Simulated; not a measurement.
# C₂H₅CuN₂: what the fields show

Input file:

```
crystal:
  periodic: [false, false, false]
  atoms:
    - {symbol: C, position_ang: [-0.795381, -1.980879, 1.642833]}
    - {symbol: C, position_ang: [-0.359951, -0.943376, 0.738511]}
    - {symbol: N, position_ang: [-0.014467, -0.117671, 0.020708]}
    - {symbol: Cu, position_ang: [0.531373, 1.213675, -1.108422]}
    - {symbol: N, position_ang: [1.105800, 2.449556, -2.312547]}
    - {symbol: H, position_ang: [-0.435002, -1.770504, 2.651370]}
    - {symbol: H, position_ang: [-1.885827, -2.025000, 1.657348]}
    - {symbol: H, position_ang: [-0.404626, -2.947076, 1.318784]}
    - {symbol: H, position_ang: [0.387314, 3.093174, -2.624915]}
    - {symbol: H, position_ang: [1.870777, 3.028103, -1.983660]}
basis:
  gaussian: {orbitals: def2-TZVPP}
hamiltonian: {xc: pbe0, dispersion: d4}
output: {orbitals: {seedname: orbitals}}
```

Run with:

```sh
dft run in.yaml --threads 4 --pin off --events-out ev --progress --plain --max-ram 10444MiB
```

Geometry: PBE0-D4/def2-TZVP.

Theory: RKS PBE0-D4/def2-TZVPP.

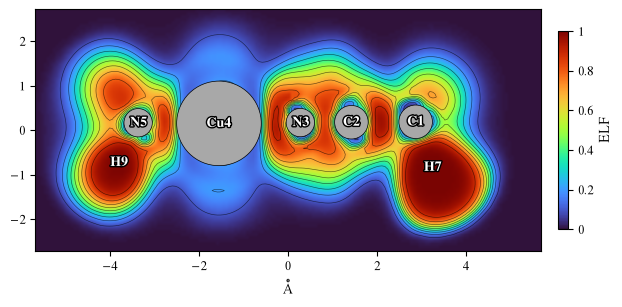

Figure 1. Electron localisation function on the plane of atoms C2, C1 and H7. Grey discs cover the atomic cores.

> Interpret the plot.

- Atoms in the plane: C, N, Cu and H.
- C–N (1.15 Å): the ELF peaks at about 0.85 between the atoms: a short, multiple covalent bond.
- C–C (1.44 Å): the ELF peaks at about 0.95 between the atoms: localised, covalent bonding.
- Cu–N (1.82 Å): the ELF peaks at about 0.90 in the valence shell of N, 0.6 Å from its nucleus, and is about 0.30 at the midpoint.
- N–H (1.01 Å): the ELF climbs to about 1 towards the hydrogen, as it does in any bond to H (an ordinary covalent bond to hydrogen).
- C–H (1.09 Å): the ELF climbs to about 1 towards the hydrogen (an ordinary covalent bond to hydrogen).

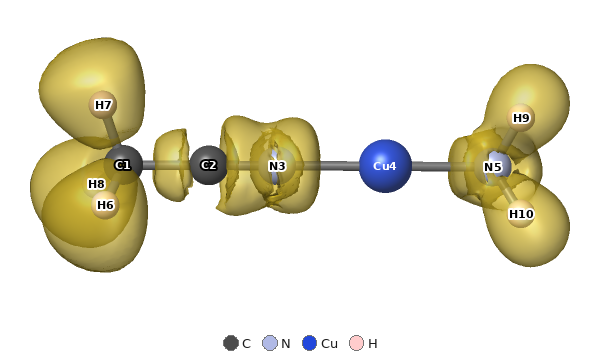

Figure 2. Isosurface of the electron localisation function at 0.75 (yellow), seen across its widest extent. Core shells and regions of very low density are left out.

> Where are the electrons localised?

The ELF exceeds this value in one region between bonded C–C atoms (shared pairs), three regions around hydrogen nuclei, one region on N in which the atom's valence shell and bonds are merged and one joined region spread over several atoms (H, N), in which their bonds and any lone pairs are merged.

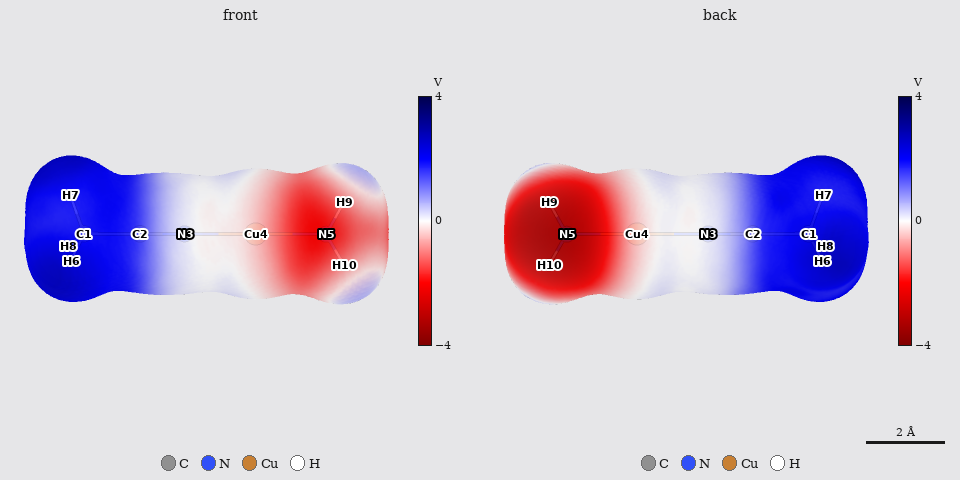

Figure 3. The electrostatic potential painted on the density surface at 0.004 e/bohr³, seen from the front and from behind; red is negative and blue positive.

> Which sites attract a positive test charge, and which a negative one?

A positive charge is drawn to the negative regions and a negative charge to the positive ones. The most negative region (about −3.4 V, or −78 kcal/mol for a unit charge) lies over N5, the most positive (about +2.7 V, or +62 kcal/mol for a unit charge) over H6 and H8. N5 is a likely acceptor of a hydrogen bond.

Time and hardware: a run of the PBE0-D4/def2-TZVPP single point behind this (10 atoms in its input) took 1.9 s of wall time on 4 threads of Intel Xeon 6975P-C. The host was shared, so the time is rough. The program was a development build.
